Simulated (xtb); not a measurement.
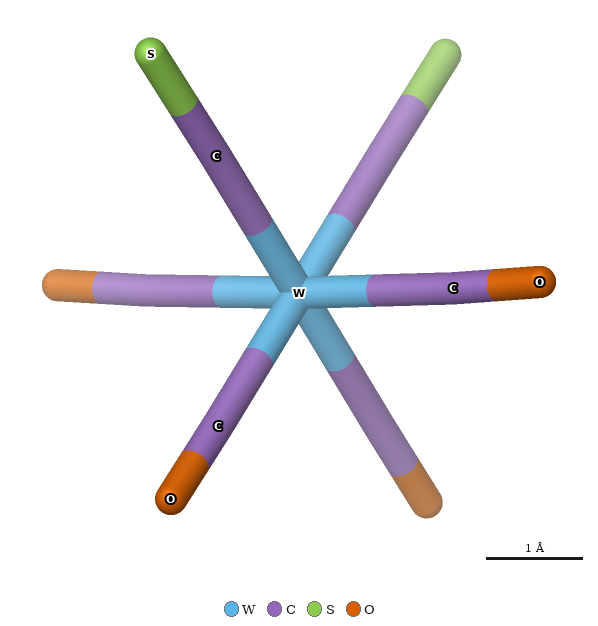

*The starting structure (stick view, seen at a tilt). Sticks mark near contacts.*

Bond lengths as drawn: C–O 1.14 Å, C–S 1.53 Å and C–W 2.01 to 2.03 Å.

## Run report: C$_{6}$O$_{4}$S$_{2}$W, geometry relaxation (part 1 of 5)

The run: geometry relaxation of C$_{6}$O$_{4}$S$_{2}$W (cis-W(CS)2(CO)4), SMILES [O+]#[C-]->[W](<-[C-]#[O+])(<-[C-]#[O+])(<-[C-]#[O+])(<-[C-]#[S+])<-[C-]#[S+]. Method and program: GFN2-xTB (xtb 6.7.1).

The geometry comes from this level: GFN2-xTB.

## Log
```
* xtb version 6.7.1
   ID    Z sym.   atoms
    1   74 W      1
    2    6 C      2, 4, 6, 8, 10, 12
    3   16 S      3, 7
    4    8 O      5, 9, 11, 13

           -------------------------------------------------
          |                Calculation Setup                |
           -------------------------------------------------

          program call               : xtb input.xyz -o vtight --gfn 2 --parallel 1
          coordinate file            : input.xyz
          omp threads                :                     1

           -------------------------------------------------
          |                 G F N 2 - x T B                 |
           -------------------------------------------------

      * Hamiltonian:
        H0-scaling (s, p, d)           1.850000    2.230000    2.230000
        zeta-weighting                 0.500000
      * Dispersion:
        s8                             2.700000
        a1                             0.520000
        a2                             5.000000
        s9                             5.000000
      * Repulsion:
        kExp                           1.500000    1.000000
        rExp                           1.000000
      * Coulomb:
        alpha                          2.000000
        third order                    shell-resolved
        anisotropic                    true
        a3                             3.000000
        a5                             4.000000
        cn-shift                       1.200000
        cn-exp                         4.000000
        max-rad                        5.000000

          ...................................................
          :                      SETUP                      :
          :.................................................:
          :  # basis functions                  70          :
          :  # atomic orbitals                  67          :
          :  # shells                           29          :
          :  # electrons                        66          :
          :  max. iterations                   250          :
          :  Hamiltonian                  GFN2-xTB          :
          :  restarted?                      false          :
          :  GBSA solvation                  false          :
          :  PC potential                    false          :
          :  electronic temp.          300.0000000     K    :
          :  accuracy                    1.0000000          :
          :  -> integral cutoff          0.2500000E+02      :
          :  -> integral neglect         0.1000000E-07      :
          :  -> SCF convergence          0.1000000E-05 Eh   :
          :  -> wf. convergence          0.1000000E-03 e    :
          :  Broyden damping             0.4000000          :
          :  net charge                          0          :
          :  unpaired electrons                  0          :
          ...................................................

 iter      E             dE          RMSdq      gap      omega  full diag
   1    -28.6102113 -0.286102E+02  0.183E+01    3.93       0.0  T
   2    -25.6204937  0.298972E+01  0.223E+01    0.33       1.0  T
   3    -34.4969304 -0.887644E+01  0.154E+01    0.85       1.0  T
   4    -37.6842455 -0.318732E+01  0.833E+00    0.98       1.0  T
   5    -38.3240387 -0.639793E+00  0.497E+00    1.50       1.0  T
   6    -37.8909904  0.433048E+00  0.637E+00    2.66       1.0  T
   7    -37.9692136 -0.782232E-01  0.461E+00    2.50       1.0  T
   8    -38.4304127 -0.461199E+00  0.114E+00    1.98       1.0  T
   9    -38.4207755  0.963724E-02  0.128E+00    1.83       1.0  T
  10    -38.4247019 -0.392646E-02  0.847E-01    1.83       1.0  T
  11    -38.4315980 -0.689602E-02  0.597E-01    1.87       1.0  T
  12    -38.4358646 -0.426665E-02  0.329E-01    1.91       1.0  T
  13    -38.4378048 -0.194015E-02  0.173E-01    1.94       1.0  T
  14    -38.4383187 -0.513874E-03  0.106E-01    1.95       1.0  T
  15    -38.4383868 -0.681172E-04  0.818E-02    1.95       1.0  T
  16    -38.4384699 -0.831151E-04  0.467E-02    1.96       1.0  T
  17    -38.4385055 -0.356324E-04  0.316E-02    1.96       1.0  T
  18    -38.4385231 -0.176158E-04  0.194E-02    1.96       1.4  T
  19    -38.4385306 -0.744474E-05  0.995E-03    1.96       2.8  T
  20    -38.4385331 -0.253314E-05  0.180E-03    1.97      15.4  T
  21    -38.4385332 -0.678415E-07  0.713E-04    1.97      38.9  T
  22    -38.4385332 -0.517630E-10  0.549E-04    1.97      50.5  T

   *** convergence criteria satisfied after 22 iterations ***

         #    Occupation            Energy/Eh            Energy/eV
      -------------------------------------------------------------
         1        2.0000           -0.7915144             -21.5382
       ...           ...                  ...                  ...
        27        2.0000           -0.4699997             -12.7893
        28        2.0000           -0.4650812             -12.6555
        29        2.0000           -0.4588818             -12.4868
        30        2.0000           -0.4545055             -12.3677
        31        2.0000           -0.3855350             -10.4909
        32        2.0000           -0.3852969             -10.4845
        33        2.0000           -0.3833843             -10.4324 (HOMO)
        34                         -0.3111519              -8.4669 (LUMO)
        35                         -0.3091452              -8.4123
        36                         -0.3045760              -8.2879
        37                         -0.3039418              -8.2707
        38                         -0.2843254              -7.7369
       ...                                ...                  ...
        67                          1.1159496              30.3665
      -------------------------------------------------------------
                  HL-Gap            0.0722324 Eh            1.9655 eV
             Fermi-level           -0.3472681 Eh           -9.4496 eV

 SCC (total)                   0 d,  0 h,  0 min,  0.036 sec
 SCC setup                      ...        0 min,  0.000 sec (  0.309%)
 Dispersion                     ...        0 min,  0.000 sec (  0.223%)
 classical contributions        ...        0 min,  0.000 sec (  0.066%)
 integral evaluation            ...        0 min,  0.004 sec ( 10.539%)
 iterations                     ...        0 min,  0.024 sec ( 65.712%)
 molecular gradient             ...        0 min,  0.008 sec ( 22.654%)
 printout                       ...        0 min,  0.000 sec (  0.468%)

         :::::::::::::::::::::::::::::::::::::::::::::::::::::
         ::                     SUMMARY                     ::
         :::::::::::::::::::::::::::::::::::::::::::::::::::::
         :: total energy             -38.000578915009 Eh    ::
         :: gradient norm              0.000610137239 Eh/a0 ::
         :: HOMO-LUMO gap              1.965544853773 eV    ::
         ::.................................................::
         :: SCC energy               -38.438373466836 Eh    ::
         :: -> isotropic ES            0.022187616606 Eh    ::
         :: -> anisotropic ES          0.001913890401 Eh    ::
         :: -> anisotropic XC          0.009429200895 Eh    ::
         :: -> dispersion             -0.019879348662 Eh    ::
         :: repulsion energy           0.437794551827 Eh    ::
         :: add. restraining           0.000000000000 Eh    ::
         :: total charge               0.000000000000 e     ::
         :::::::::::::::::::::::::::::::::::::::::::::::::::::

      -----------------------------------------------------------
     |                   =====================                   |
     |                        A N C O P T                        |
     |                   =====================                   |
     |               Approximate Normal Coordinate               |
     |                Rational Function Optimizer                |
      -----------------------------------------------------------
      -----------------------------------------------------------
     |                   =====================                   |
     |                        A N C O P T                        |
     |                   =====================                   |
     |               Approximate Normal Coordinate               |
     |                Rational Function Optimizer                |
      -----------------------------------------------------------

          ...................................................
          :                      SETUP                      :
          :.................................................:
          :   optimization level         verytight          :
          :   max. optcycles                   260          :
          :   ANC micro-cycles                  20          :
          :   degrees of freedom                33          :
          :.................................................:
          :   RF solver                   davidson          :
          :   write xtbopt.log                true          :
          :   linear?                        false          :
          :   energy convergence         0.1000000E-06 Eh   :
          :   grad. convergence          0.2000000E-03 Eh/α :
          :   maxmium RF displ.          1.0000000          :
          :   Hlow (freq-cutoff)         0.1000000E-01      :
          :   Hmax (freq-cutoff)         5.0000000          :
          :   S6 in model hess.         20.0000000          :
          ...................................................

generating ANC from exact Hessian ...
Using Lindh-Hessian (1995)
 Shifting diagonal of input Hessian by    9.5643529174080453E-003
 Lowest  eigenvalues of input Hessian
    0.000000    0.000000    0.000000    0.000000    0.000000    0.000000
    0.010000    0.010019    0.010134    0.010331    0.010423    0.010489
    0.011028    0.011193    0.011759    0.012229    0.013111    0.014361
 Highest eigenvalues
    2.032084    2.032646    2.300024    2.304302    2.305060    2.318445

........................................................................
.............................. CYCLE    1 ..............................
........................................................................

 iter      E             dE          RMSdq      gap      omega  full diag
   1    -38.4385332 -0.384385E+02  0.257E-04    1.97       0.0  T
   2    -38.4385332  0.945503E-08  0.705E-04    1.97      39.3  T
   3    -38.4385332 -0.106888E-07  0.122E-04    1.97     227.7  T
     SCC iter.                  ...        0 min,  0.003 sec
     gradient                   ...        0 min,  0.008 sec
 * total energy  :   -38.0005789 Eh     change       -0.4451174E-08 Eh
   gradient norm :     0.0006053 Eh/α   predicted     0.0000000E+00 (-100.00%)
   displ. norm   :     0.0413446 α      lambda       -0.8239975E-05
   maximum displ.:     0.0311131 α      in ANC's #1, #4, #6, ...

........................................................................
.............................. CYCLE    2 ..............................
........................................................................

 iter      E             dE          RMSdq      gap      omega  full diag
   1    -38.4382939 -0.384383E+02  0.490E-02    1.97       0.0  T
   2    -38.4382888  0.511702E-05  0.566E-02    1.97       1.0  T
   3    -38.4382925 -0.363013E-05  0.417E-02    1.97       1.0  T
   4    -38.4382890  0.347349E-05  0.653E-02    1.97       1.0  T
   5    -38.4382950 -0.599521E-05  0.523E-03    1.97       5.3  T
   6    -38.4382950  0.175373E-08  0.882E-03    1.97       3.1  T
   7    -38.4382950 -0.492969E-07  0.378E-03    1.97       7.3  T
   8    -38.4382951 -0.669461E-07  0.150E-03    1.97      18.5  T
   9    -38.4382951 -0.141275E-07  0.938E-04    1.97      29.6  T
  10    -38.4382951 -0.140750E-07  0.240E-04    1.97     115.6  T
     SCC iter.                  ...        0 min,  0.010 sec
     gradient                   ...        0 min,  0.012 sec
 * total energy  :   -38.0005836 Eh     change       -0.4663666E-05 Eh
   gradient norm :     0.0012506 Eh/α   predicted    -0.4121462E-05 ( -11.63%)
   displ. norm   :     0.1228592 α      lambda       -0.2641293E-04
   maximum displ.:     0.0810291 α      in ANC's #1, #4, #6, ...

........................................................................
.............................. CYCLE    3 ..............................
........................................................................

 iter      E             dE          RMSdq      gap      omega  full diag
   1    -38.4373622 -0.384374E+02  0.124E-01    1.98       0.0  T
   2    -38.4373409  0.213016E-04  0.123E-01    1.98       1.0  T
   3    -38.4373322  0.869371E-05  0.162E-01    1.99       1.0  T
   4    -38.4373203  0.118245E-04  0.128E-01    1.98       1.0  T
   5    -38.4373656 -0.452348E-04  0.178E-02    1.98       1.6  T
   6    -38.4373674 -0.178903E-05  0.166E-02    1.98       1.7  T
   7    -38.4373667  0.675685E-06  0.132E-02    1.98       2.1  T
   8    -38.4373677 -0.105818E-05  0.270E-03    1.98      10.3  T
   9    -38.4373677 -0.605117E-08  0.228E-03    1.98      12.2  T
  10    -38.4373678 -0.366063E-07  0.591E-04    1.98      47.0  T
  11    -38.4373678  0.608807E-08  0.771E-04    1.98      36.0  T
     SCC iter.                  ...        0 min,  0.016 sec
     gradient                   ...        0 min,  0.012 sec
 * total energy  :   -38.0005934 Eh     change       -0.9842080E-05 Eh
   gradient norm :     0.0037769 Eh/α   predicted    -0.1329775E-04 (  35.11%)
   displ. norm   :     0.1451420 α      lambda       -0.5759372E-04
   maximum displ.:     0.0897649 α      in ANC's #1, #4, #13, ...

........................................................................
.............................. CYCLE    4 ..............................
........................................................................
```

Time and hardware: the xtb run behind this (13 atoms in its input) took 0.53 s of wall time on one thread of Intel Xeon at 2.7 GHz. The command was `xtb input.xyz -o vtight --gfn 2 --parallel 1 > out.txt 2> xtb.err`. The host was shared with other jobs.
